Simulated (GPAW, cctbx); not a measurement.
# Convergence of structure factors with the cutoff: ScPd₃

ScPd₃ in the cubic space group Pm3̄m; a = 4.002 Å. Three structure factors of the conventional cell, by PBE in GPAW, with cutoffs from 250 eV to 750 eV on a 6 × 6 × 6 mesh. The cell and the atoms were relaxed with PBE first.

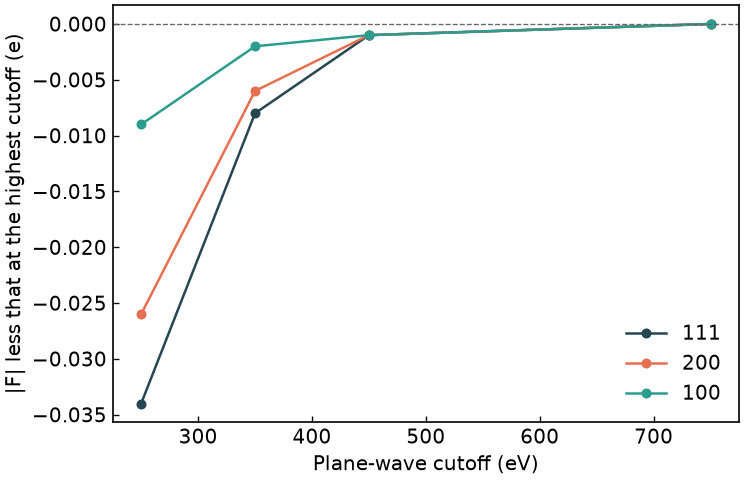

At 250 eV the worst of the three is off by 0.034 e from the last run. From 450 eV on, all three stay within 0.005 e of it. Bonding changes these structure factors by 0.89, 0.71 and 0.23 e.

Unless a measurement is named, the values are calculated.

Run times and hardware (ScPd3), on shared hosts:

| program | run | level | atoms | k-mesh | cutoff | hardware | runs | wall time |
| --- | --- | --- | --- | --- | --- | --- | --- | --- |
| GPAW | SCF and density | PBE | 4 | 6×6×6 | 450 eV | 4 MPI ranks of Arm Neoverse N1 | 1 | 22 s |
| cctbx | structure factors | – | – | – | – | 1 thread of Arm Neoverse N1 | 3 | 0.4 to 0.42 s each |
| GPAW | SCF and density | PBE | 4 | 6×6×6 | 250 eV | 4 MPI ranks of Arm Neoverse N1 | 1 | 12 s |
| GPAW | SCF and density | PBE | 4 | 6×6×6 | 350 eV | 4 MPI ranks of Arm Neoverse N1 | 1 | 18 s |
| GPAW | SCF and density | PBE | 4 | 6×6×6 | 750 eV | 4 MPI ranks of Arm Neoverse N1 | 1 | 43 s |

Each time is that of one step. Some steps read the files of earlier runs, which need not all be listed here.
